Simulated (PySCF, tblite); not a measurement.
# C₈H₆NSe−: geometry, infrared bands and NMR shifts

Aim: predict the infrared bands and NMR shifts of C₈H₆NSe− (`Cc1cc([Se-])ccc1C#N`).

The runs use tblite 0.8.0 and PySCF 2.14.0, with density-fitted response routines of our own; the level of theory stands in each step. All values are computed, except where a source is named. Atoms are numbered from 0 throughout.

## Step 1: The molecule as given

16 atoms, charge -1, multiplicity 1; geometry from: force field or distance geometry start.

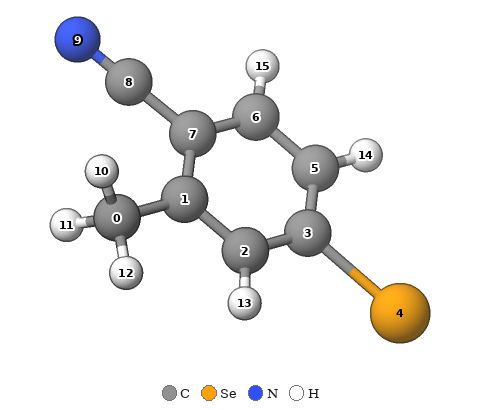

The starting geometry (carbon grey, selenium orange, nitrogen blue, hydrogen white), atoms numbered.

## Step 2: Geometry optimisation with GFN2-xTB

Job settings and geometry (Å):

```
{"job": {"kind": "relax", "xc": "GFN2-xTB", "basis": "xTB"}, "charge": -1, "multiplicity": 1}
C     -1.937100    -0.919400     0.158900
C     -0.571000    -0.369600     0.054400
C      0.497100    -1.264300     0.134600
C      1.760400    -0.745200     0.033700
Se     3.380000    -2.140500     0.155400
C      2.053100     0.579200    -0.111900
C      1.003600     1.469200    -0.180100
C     -0.271200     0.966300    -0.083200
C     -1.403100     1.854700    -0.152500
N     -2.307600     2.587100    -0.213800
H     -2.538000    -0.437900     0.965300
H     -2.469900    -0.714600    -0.815900
H     -1.873100    -2.002800     0.254500
H      0.366400    -2.327400     0.246800
H      3.063200     0.970400    -0.175600
H      1.239700     2.503800    -0.282200
```

The run is started by

```console
$ OMP_NUM_THREADS=1 python probes_run.py task.json out
```

One launch serves the whole session: the jobs run in the order shown.

The program printed:

```text
step      E/eV     max force
  0    -720.70322    3.704
  1    -721.03143    3.400
  2    -721.05893    6.572
  3    -721.31705    0.710
  4    -721.35045    0.550
  5    -721.36858    0.371
  6    -721.37483    0.170
  7    -721.37921    0.150
  8    -721.38166    0.137
  9    -721.38324    0.117
 10    -721.38458    0.085
 11    -721.38552    0.075
 12    -721.38617    0.052
 13    -721.38671    0.059
 14    -721.38728    0.061
 15    -721.38784    0.051
 16    -721.38828    0.050
 17    -721.38861    0.048
 18    -721.38891    0.055
 19    -721.38921    0.052
 20    -721.38942    0.031
 21    -721.38950    0.014
 22    -721.38953    0.015
 23    -721.38955    0.014
 24    -721.38959    0.014
 25    -721.38961    0.011
 26    -721.38963    0.007
```

Relaxation path:

| step | energy from step 0 (eV) | largest force (eV/Å) |
| --- | --- | --- |
| 0 | 0.0000 | 3.7039 |
| 1 | -0.3282 | 3.4005 |
| 2 | -0.3557 | 6.5716 |
| 3 | -0.6138 | 0.7095 |
| 4 | -0.6472 | 0.5504 |
| 5 | -0.6654 | 0.3715 |
| 6 | -0.6716 | 0.1696 |
| 7 | -0.6760 | 0.1500 |
| 8 | -0.6784 | 0.1375 |
| 9 | -0.6800 | 0.1169 |
| 10 | -0.6814 | 0.0849 |
| 11 | -0.6823 | 0.0751 |
| 12 | -0.6830 | 0.0517 |
| 13 | -0.6835 | 0.0587 |
| 14 | -0.6841 | 0.0607 |
| 15 | -0.6846 | 0.0512 |
| 16 | -0.6851 | 0.0497 |
| 17 | -0.6854 | 0.0484 |
| 18 | -0.6857 | 0.0548 |
| 19 | -0.6860 | 0.0523 |
| 20 | -0.6862 | 0.0307 |
| 21 | -0.6863 | 0.0145 |
| 22 | -0.6863 | 0.0150 |
| 23 | -0.6863 | 0.0141 |
| 24 | -0.6864 | 0.0140 |
| 25 | -0.6864 | 0.0112 |
| 26 | -0.6864 | 0.0068 |

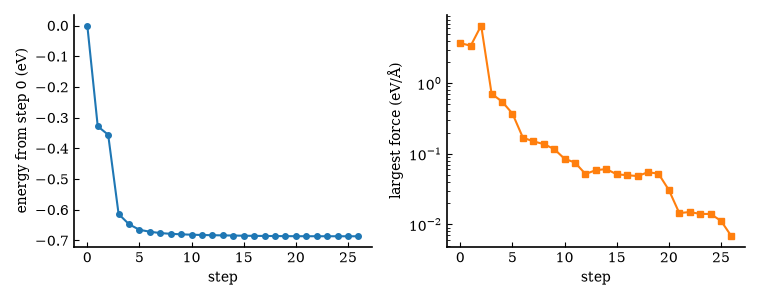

Energy and largest force along the relaxation.

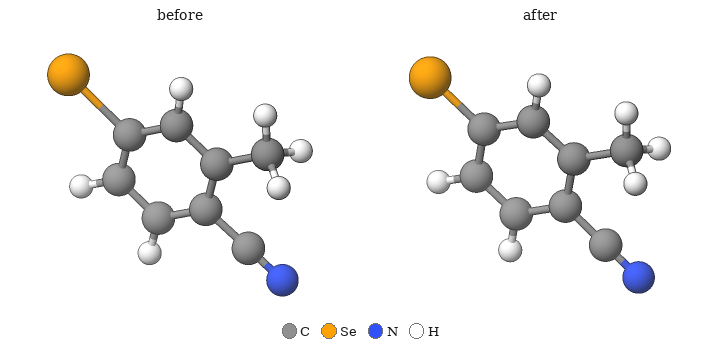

Before and after, at one scale.

Close pairs (by a distance rule), those that changed most:

| bond | before (Å) | after (Å) | change (Å) |
| --- | --- | --- | --- |
| C3–Se4 | 2.141 | 1.863 | -0.278 |
| C7–C8 | 1.441 | 1.399 | -0.041 |
| C0–H11 | 1.130 | 1.091 | -0.038 |
| C3–C5 | 1.364 | 1.398 | +0.034 |
| C1–C7 | 1.376 | 1.409 | +0.033 |
| C2–C3 | 1.370 | 1.398 | +0.029 |
| C6–C7 | 1.374 | 1.402 | +0.028 |
| C0–C1 | 1.476 | 1.501 | +0.025 |

The next job starts from the end point, and lists it.

## Step 3: Infrared spectrum with GFN2-xTB

Job settings and geometry (Å):

```
{"job": {"kind": "ir", "xc": "GFN2-xTB", "basis": "xTB"}, "charge": -1, "multiplicity": 1}
C     -1.952181    -0.927467     0.129461
C     -0.541896    -0.417596     0.057174
C      0.535336    -1.269501     0.125614
C      1.850531    -0.800893     0.047193
Se     3.286132    -1.985077     0.139292
C      2.066113     0.572635    -0.103607
C      1.007145     1.440919    -0.169870
C     -0.309240     0.963975    -0.091444
C     -1.379449     1.862760    -0.158733
N     -2.257016     2.609265    -0.213606
H     -2.493198    -0.445258     0.944773
H     -2.484722    -0.701215    -0.795768
H     -1.965583    -2.004135     0.286056
H      0.375113    -2.332504     0.243296
H      3.080738     0.938068    -0.166743
H      1.174577     2.504970    -0.284500
```

The program printed:

```text
mode    cm-1     km/mol
  1      53.0      0.77
  2      68.5     10.64
  3     122.8     12.01
  4     173.4      0.06
  5     194.1      0.79
  6     218.5      0.61
  7     266.0      0.69
  8     351.9      1.90
  9     381.4      0.62
 10     467.9     10.34
 11     472.1      3.20
 12     540.1      3.81
 13     567.0      5.35
 14     589.8      3.25
 15     653.4      2.53
 16     748.1      0.22
 17     807.7     15.29
 18     858.8     74.32
 19     871.7      1.26
 20     909.0      0.06
 21    1010.2      5.40
 22    1032.1      6.52
 23    1087.7    160.83
 24    1126.2      6.21
 25    1193.1     21.49
 26    1249.5     29.41
 27    1263.2    107.13
 28    1325.6      2.27
 29    1404.4      1.23
 30    1420.6      0.02
 31    1461.4      3.98
 32    1485.3      2.01
 33    1492.6     26.98
 34    1516.4     26.16
 35    1578.1    772.12
 36    2329.7   1156.94
 37    2982.6     39.35
 38    2999.6     35.87
 39    3029.1     31.89
 40    3041.7     69.41
 41    3069.2     28.09
 42    3082.4     32.75
```

The strongest bands and the atoms that carry them (share of the mass-weighted mode):

| cm⁻¹ | km/mol | atoms |
| --- | --- | --- |
| 859 | 74.3 | C3 31 %, C5 19 %, C0 15 %, C2 12 % |
| 1088 | 160.8 | H13 26 %, C3 22 %, C5 14 %, H14 11 % |
| 1263 | 107.1 | H13 36 %, C7 28 % |
| 1578 | 772.1 | C2 24 %, C1 23 %, C6 23 %, C5 16 % |
| 2330 | 1156.9 | C8 61 %, N9 38 % |
| 2983 | 39.4 | H11 60 %, H10 32 % |
| 3000 | 35.9 | H10 61 %, H11 33 % |
| 3042 | 69.4 | H15 90 % |

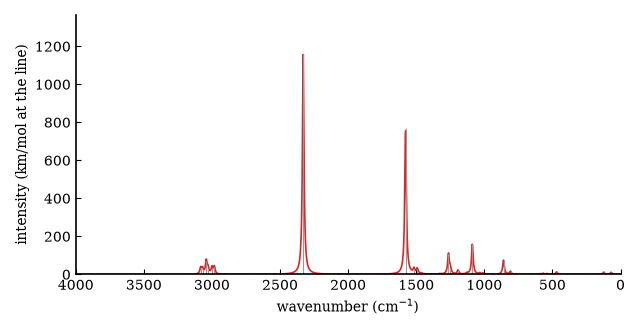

The infrared spectrum from these modes, unscaled. Lines are broadened to a width of 14 cm⁻¹ (Lorentzian).

## Step 4: Shielding tensors: PBE0/pcSseg-1

Settings changed since step 3:

```diff
@@ -1,2 +1,2 @@
-{"job": {"kind": "ir", "xc": "GFN2-xTB", "basis": "xTB"}, "charge": -1, "multiplicity": 1}
+{"job": {"kind": "nmr", "xc": "PBE0", "basis": "pcSseg-1"}, "charge": -1, "multiplicity": 1}
 C     -1.952181    -0.927467     0.129461
```

Method: GIAO PBE0/pcSseg-1 NMR shielding, non-relativistic, gas phase.

The program printed:

```text
coarse grid: 68728 points
cycle   1  E = -2763.7248124586  dE =  6.729e-01  |g| = 7.781e-01  |ddm| = 4.495e+00
cycle   2  E = -2763.6144869087  dE =  1.103e-01  |g| = 9.006e-01  |ddm| = 2.341e+00
cycle   3  E = -2763.7600828400  dE = -1.456e-01  |g| = 4.936e-01  |ddm| = 1.632e+00
cycle   4  E = -2763.8157027633  dE = -5.562e-02  |g| = 6.451e-02  |ddm| = 4.926e-01
cycle   5  E = -2763.8165783201  dE = -8.756e-04  |g| = 2.901e-02  |ddm| = 1.144e-01
cycle   6  E = -2763.8167594517  dE = -1.811e-04  |g| = 8.913e-03  |ddm| = 4.510e-02
cycle   7  E = -2763.8167782573  dE = -1.881e-05  |g| = 3.237e-03  |ddm| = 1.412e-02
cycle   8  E = -2763.8167809525  dE = -2.695e-06  |g| = 9.185e-04  |ddm| = 4.731e-03
final grid: 145968 points
cycle   9  E = -2763.8168289557  dE =  3.689e-07  |g| = 1.549e-03  |ddm| = 3.596e-03
cycle  10  E = -2763.8168274601  dE =  1.496e-06  |g| = 2.848e-03  |ddm| = 4.848e-03
cycle  11  E = -2763.8168295591  dE = -2.099e-06  |g| = 3.102e-04  |ddm| = 3.277e-03
cycle  12  E = -2763.8168295806  dE = -2.151e-08  |g| = 5.703e-05  |ddm| = 3.151e-04
cycle  13  E = -2763.8168295812  dE = -6.439e-10  |g| = 1.123e-05  |ddm| = 5.663e-05
converged SCF energy = -2763.8168295812

GIAO shielding tensors (ppm)
atom      isotropic    diamagn.    paramagn.     s11        s22        s33       span
  0 C      163.107     246.289     -83.181    144.705    159.059    185.559     40.854
  1 C       48.910     257.788    -208.878    -54.569     30.365    170.935    225.504
  2 C       46.070     246.971    -200.901    -48.747     64.667    122.290    171.038
  3 C      -10.120     254.415    -264.535   -128.709    -64.763    163.113    291.821
  4 Se    1178.100    3001.107   -1823.007    956.115   1253.453   1324.732    368.617
  5 C       48.820     248.299    -199.479    -49.738     55.565    140.633    190.371
  6 C       54.407     248.697    -194.291    -54.084     56.478    160.826    214.909
  7 C       92.902     257.483    -164.581     15.143    100.209    163.353    148.210
  8 C       56.008     259.020    -203.011    -65.039    -48.177    281.242    346.281
  9 N      -38.012     345.159    -383.172   -192.640   -110.602    189.205    381.845
 10 H       29.417      29.279       0.137     24.929     28.685     34.636      9.707
 11 H       29.441      29.167       0.274     25.172     28.308     34.843      9.670
 12 H       30.090      29.675       0.416     25.330     29.622     35.319      9.989
 13 H       23.914      32.200      -8.286     19.364     21.325     31.053     11.689
 14 H       24.048      30.933      -6.884     19.998     22.555     29.592      9.594
 15 H       25.140      31.079      -5.938     22.114     24.455     28.852      6.737
```

It took 46 s on 1 thread of Arm Neoverse V2, shared host; peak memory 0.99 GiB.

The references, computed at this level on geometries of the same kind, shield at (ppm): ¹H TMS 31.72, ¹³C TMS 186.9, ¹⁵N NH3 267.7, ⁷⁷Se Me2Se 1758. Their shielding less the atom's gives the shift. The references are single molecules in the gas phase, so shifts against H2O, NH3, PH3, H3PO4 or CFCl3 are not on the usual liquid scales and can be off by tens of ppm. Atoms listed in one row are averaged.

| atoms | environment | σ (ppm) | δ (ppm) |
| --- | --- | --- | --- |
| C3 | substituted aromatic carbon | -10.1 | 197.0 |
| C2 | aromatic CH | 46.1 | 140.9 |
| C5 | aromatic CH | 48.8 | 138.1 |
| C1 | substituted aromatic carbon | 48.9 | 138.0 |
| C6 | aromatic CH | 54.4 | 132.5 |
| C8 | nitrile carbon | 56.0 | 130.9 |
| C7 | substituted aromatic carbon | 92.9 | 94.0 |
| C0 | methyl carbon on an aromatic ring | 163.1 | 23.8 |
| H13 | hydrogen on an aromatic CH | 23.91 | 7.80 |
| H14 | hydrogen on an aromatic CH | 24.05 | 7.67 |
| H15 | hydrogen on an aromatic CH | 25.14 | 6.58 |
| H10, H11, H12 | hydrogen on a methyl carbon on an aromatic ring | 29.65 | 2.07 |
| Se4 | selenium bonded to C | 1178 | 580 |
| N9 | nitrile nitrogen | -38.0 | 305.7 |

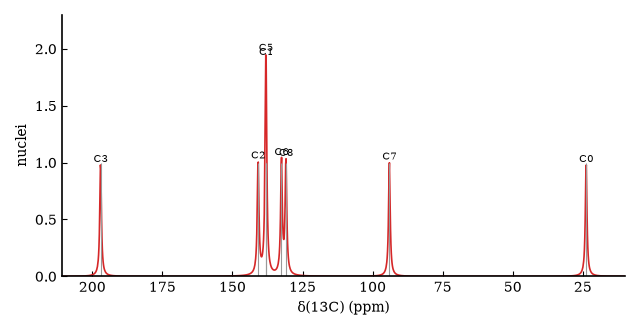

¹³C lines at the computed shifts, without couplings. Lines are broadened to a width of 0.69 ppm (Lorentzian).

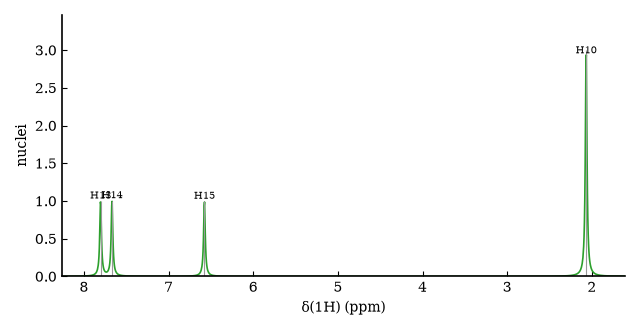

¹H lines at the computed shifts, without couplings. Lines are broadened to a width of 0.02 ppm (Lorentzian).

The run also stored atomic charges by several schemes (e):

| atoms | Mulliken | IAO | Hirshfeld | ESP fit |
| --- | --- | --- | --- | --- |
| C0 | -0.10 | -0.42 | -0.12 | -0.76 |
| C1 | -0.26 | 0.02 | 0.00 | 0.27 |
| C2 | 0.07 | -0.18 | -0.09 | 0.07 |
| C3 | -0.25 | -0.09 | -0.04 | -0.30 |
| Se4 | -0.49 | -0.52 | -0.50 | -0.57 |
| C5 | 0.02 | -0.18 | -0.09 | 0.20 |
| C6 | 0.00 | -0.14 | -0.06 | -0.32 |
| C7 | -0.20 | -0.14 | -0.05 | -0.30 |
| C8 | 0.07 | 0.14 | 0.05 | 0.51 |
| N9 | -0.32 | -0.35 | -0.31 | -0.61 |

IAO charges:

C0 -0.42; C1 0.02; C2 -0.18; C3 -0.09; Se4 -0.52; C5 -0.18; C6 -0.14; C7 -0.14; C8 0.14; N9 -0.35; H10 0.15; H11 0.15; H12 0.14; H13 0.14; H14 0.15; H15 0.14

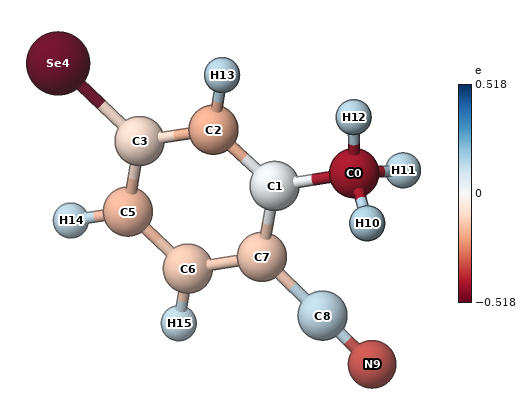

IAO charges, as colours on the atoms.

Mayer bond orders: C0–C1 1.11, C1–C2 1.48, C2–C3 1.28, C3–Se4 1.20, C3–C5 1.30, C5–C6 1.49, C6–C7 1.30, C7–C8 1.09, C8–N9 3.00, C7–C1 1.25.

Ring of atoms C1, C2, C3, C5, C6, C7: NICS(0) -4.1, NICS(1) -7.4, NICS(1)zz -15.2 ppm (means of both faces).

The fields below are evaluated on a grid from the run's orbitals.

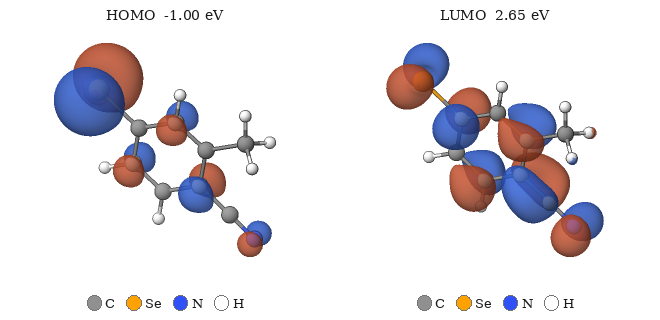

PBE0/pcSseg-1 orbitals near the gap, drawn at the value that encloses 70 % of each; the two colours are the two signs.

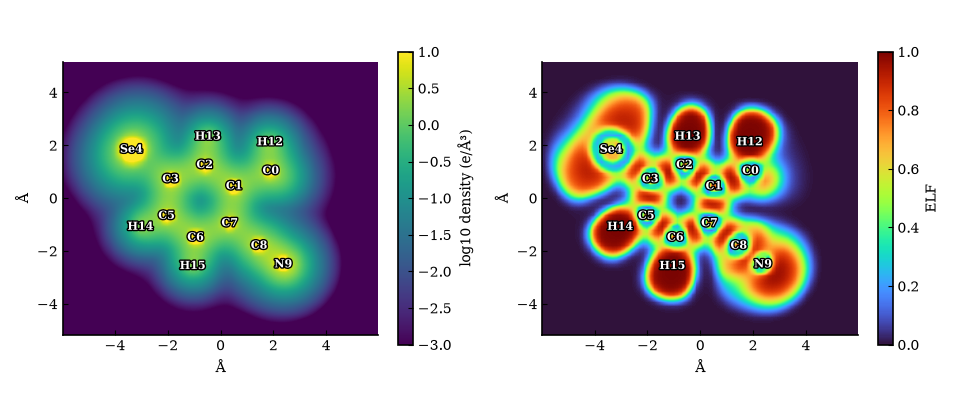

Density (left) and ELF (right) in a plane through or near 14 of the atoms.

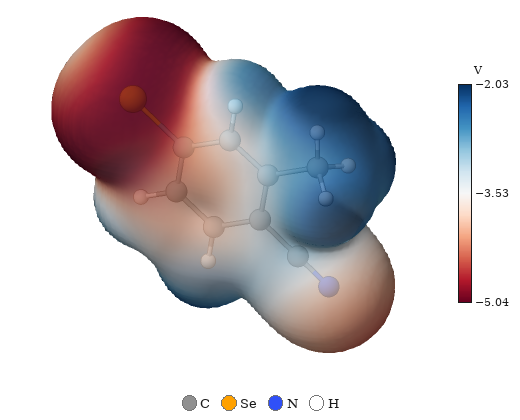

Electrostatic potential on the surface of density 0.002 e/bohr³; red is low, blue high. It runs from -5.04 V near Se4 to -2.03 V near H12.

## Step 5: What came out

| quantity | value |
| --- | --- |
| strongest single infrared mode (GFN2-xTB) | 2330 cm⁻¹, 1157 km/mol |
| zero-point energy (GFN2-xTB) | 70.8 kcal/mol |
| ¹³C shifts against TMS (PBE0/pcSseg-1) | 197.0, 140.9, 138.1, 138.0, 132.5, 130.9, 94.0, 23.8 ppm |
| ¹H shifts against TMS (PBE0/pcSseg-1, means over atoms taken as alike) | 7.80, 7.67, 6.58, 2.07 ppm |
| ⁷⁷Se shifts against Me2Se (PBE0/pcSseg-1) | 580 ppm |
| ¹⁵N shifts against NH3 (PBE0/pcSseg-1) | 305.7 ppm |

In words: The optimisation took 26 steps and gained 0.686 eV; among the close pairs (by a distance rule), C3–Se4 changed most, from 2.141 to 1.863 Å. All 42 modes are real, so the xTB geometry is a minimum. The strongest single mode, at 2330 cm⁻¹, moves mainly C8 and N9. GFN2-xTB is a fitted tight-binding method: band positions and strengths are rough. Its intensities can rank the bands wrongly. NICS(1)zz of -15 ppm above the planar ring from C1 marks a diatropic (aromatic) ring current. Spin-orbit coupling is left out, which matters for shieldings and couplings at and beside the heavy atoms.
